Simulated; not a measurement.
**CH3NS: interaction energy of a dimer with the counterpoise correction**

A script is to give the interaction energy of a dimer with the counterpoise correction; the system is CH3NS.

All numbers are computed with an electronic-structure code, driven from Python. Level of theory: PBE0/def2-SVP.

### 1 Starting point

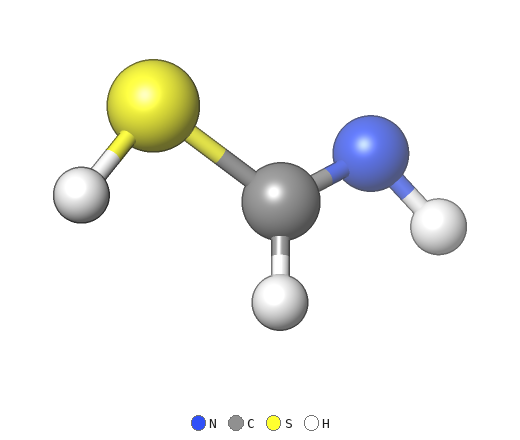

The starting structure, viewed from a chosen angle; nitrogen blue, carbon grey, sulfur yellow, hydrogen white.

The script holds or builds the structure itself.

### 2 The code

Contents of run_dimer.py:

```python
import dft as az

FIRST = [
    ('N', (-1.0201, -0.7279, -0.5765)),
    ('C', (-0.1025, 0.0119, -0.1138)),
    ('S', (0.6279, -0.4767, 1.3599)),
    ('H', (-1.3303, -0.2534, -1.4647)),
    ('H', (0.2704, 0.9142, -0.6392)),
    ('H', (1.5546, 0.532, 1.4344)),
]
SECOND = [
    ('N', (3.4127, 2.2235, 3.6294)),
    ('C', (2.4107, 2.872, 3.2065)),
    ('S', (2.32, 4.5332, 3.6262)),
    ('H', (3.2728, 1.2425, 3.2713)),
    ('H', (1.6355, 2.428, 2.5499)),
    ('H', (1.171, 4.822, 2.9347)),
]

def energy(atoms, ghosts=()):
    molecule = az.Crystal.molecule()
    for symbol, xyz in atoms:
        molecule = molecule.atom(symbol, xyz)
    calc = (
        molecule.calculation()
        .basis(gaussian='def2-SVP')
        .functional('pbe0')
    )
    deck = calc.input()
    if ghosts:
        deck = deck.set(az.key.basis.gaussian.ghost_atoms, [{'symbol': s, 'position_ang': list(xyz)} for s, xyz in ghosts])
    return az.Session.from_dict(deck).plan().execute().report['free_energy_ev']


def main() -> None:
    both = energy(FIRST + SECOND)
    alone = energy(FIRST) + energy(SECOND)
    ghosted = energy(FIRST, SECOND) + energy(SECOND, FIRST)
    print(f'dimer {both:.6f} eV')
    print(f'interaction, uncorrected   {(both - alone):8.3f} eV')
    print(f'interaction, counterpoise  {(both - ghosted):8.3f} eV')
    print(f'basis-set superposition    {(alone - ghosted):8.3f} eV')


if __name__ == '__main__':
    main()
```

### 3 The calls as engine input

The engine receives this input (first run):

```yaml
crystal:
  periodic: [false, false, false]
  atoms:
    - { symbol: "N", position_ang: [-1.0201, -0.7279, -0.5765] }
    - { symbol: C, position_ang: [-0.1025, 0.0119, -0.1138] }
    - { symbol: S, position_ang: [0.6279, -0.4767, 1.3599] }
    - { symbol: H, position_ang: [-1.3303, -0.2534, -1.4647] }
    - { symbol: H, position_ang: [0.2704, 0.9142, -0.6392] }
    - { symbol: H, position_ang: [1.5546, 0.532, 1.4344] }
    - { symbol: "N", position_ang: [3.4127, 2.2235, 3.6294] }
    - { symbol: C, position_ang: [2.4107, 2.872, 3.2065] }
    - { symbol: S, position_ang: [2.32, 4.5332, 3.6262] }
    - { symbol: H, position_ang: [3.2728, 1.2425, 3.2713] }
    - { symbol: H, position_ang: [1.6355, 2.428, 2.5499] }
    - { symbol: H, position_ang: [1.171, 4.822, 2.9347] }
basis:
  gaussian:
    orbitals: def2-SVP
hamiltonian:
  xc: pbe0
```

### 4 The run

Started as:

```console
$ python run_dimer.py
```

Output:

```text
dimer -26796.535454 eV
interaction, uncorrected      0.009 eV
interaction, counterpoise     0.044 eV
basis-set superposition       0.034 eV
```

Wall time 17 s (1 thread of Intel Xeon Platinum 8259CL at 2.50GHz (Skylake/Cascade Lake), shared host); peak memory 0.32 GiB.

### 5 What changed from run to run

The engine's inputs for some of the other runs:

Run 3, against run 1:

```diff
@@ -4,6 +3,0 @@
-    - { symbol: "N", position_ang: [-1.0201, -0.7279, -0.5765] }
-    - { symbol: C, position_ang: [-0.1025, 0.0119, -0.1138] }
-    - { symbol: S, position_ang: [0.6279, -0.4767, 1.3599] }
-    - { symbol: H, position_ang: [-1.3303, -0.2534, -1.4647] }
-    - { symbol: H, position_ang: [0.2704, 0.9142, -0.6392] }
-    - { symbol: H, position_ang: [1.5546, 0.532, 1.4344] }
```

Run 4, against run 1:

```diff
@@ -10,6 +9,0 @@
-    - { symbol: "N", position_ang: [3.4127, 2.2235, 3.6294] }
-    - { symbol: C, position_ang: [2.4107, 2.872, 3.2065] }
-    - { symbol: S, position_ang: [2.32, 4.5332, 3.6262] }
-    - { symbol: H, position_ang: [3.2728, 1.2425, 3.2713] }
-    - { symbol: H, position_ang: [1.6355, 2.428, 2.5499] }
-    - { symbol: H, position_ang: [1.171, 4.822, 2.9347] }
@@ -18,0 +13,7 @@
+    ghost_atoms:
+      - { symbol: "N", position_ang: [3.4127, 2.2235, 3.6294] }
+      - { symbol: C, position_ang: [2.4107, 2.872, 3.2065] }
+      - { symbol: S, position_ang: [2.32, 4.5332, 3.6262] }
+      - { symbol: H, position_ang: [3.2728, 1.2425, 3.2713] }
+      - { symbol: H, position_ang: [1.6355, 2.428, 2.5499] }
+      - { symbol: H, position_ang: [1.171, 4.822, 2.9347] }
```

Run 5, against run 1:

```diff
@@ -4,6 +3,0 @@
-    - { symbol: "N", position_ang: [-1.0201, -0.7279, -0.5765] }
-    - { symbol: C, position_ang: [-0.1025, 0.0119, -0.1138] }
-    - { symbol: S, position_ang: [0.6279, -0.4767, 1.3599] }
-    - { symbol: H, position_ang: [-1.3303, -0.2534, -1.4647] }
-    - { symbol: H, position_ang: [0.2704, 0.9142, -0.6392] }
-    - { symbol: H, position_ang: [1.5546, 0.532, 1.4344] }
@@ -18,0 +13,7 @@
+    ghost_atoms:
+      - { symbol: "N", position_ang: [-1.0201, -0.7279, -0.5765] }
+      - { symbol: C, position_ang: [-0.1025, 0.0119, -0.1138] }
+      - { symbol: S, position_ang: [0.6279, -0.4767, 1.3599] }
+      - { symbol: H, position_ang: [-1.3303, -0.2534, -1.4647] }
+      - { symbol: H, position_ang: [0.2704, 0.9142, -0.6392] }
+      - { symbol: H, position_ang: [1.5546, 0.532, 1.4344] }
```

Lines on the test bed's own set-up are left out of the output.

### 6 Run by run

The 5 runs, in the order started:

| run | system | ghost atoms | energy (eV) | SCF cycles | CPU time (s) |
| --- | --- | --- | --- | --- | --- |
| 1 | C2H6N2S2 | not set | -26796.5355 | 19 | 4.9 |
| 2 | CH3NS | not set | -13398.2724 | 15 | 1.9 |
| 3 | CH3NS | not set | -13398.2725 | 15 | 1.8 |
| 4 | CH3NS | a list of 6 | -13398.2983 | 16 | 4.2 |
| 5 | CH3NS | a list of 6 | -13398.2810 | 16 | 3.2 |

Totals carry meaning only in balanced differences at one level of theory.

### 7 What came out

```
                        quantity     value
 interaction energy, uncorrected  0.009 eV
interaction energy, counterpoise  0.044 eV
                   runs compared         5
```

**Reading.** The pair is unbound at this geometry and level. Uncorrected it is 0.009 eV, with the counterpoise correction 0.044 eV; the difference, 0.03 eV, is the superposition error. The pose is repulsive. Notes:
- The dimer is a generated trial pose of unrelaxed monomers, not a minimum, so the figure is no binding energy, and the basis set is small.
- This level lacks the dispersion part of the attraction (electrostatics and induction are there), which can decide the sign where the interaction is weak.
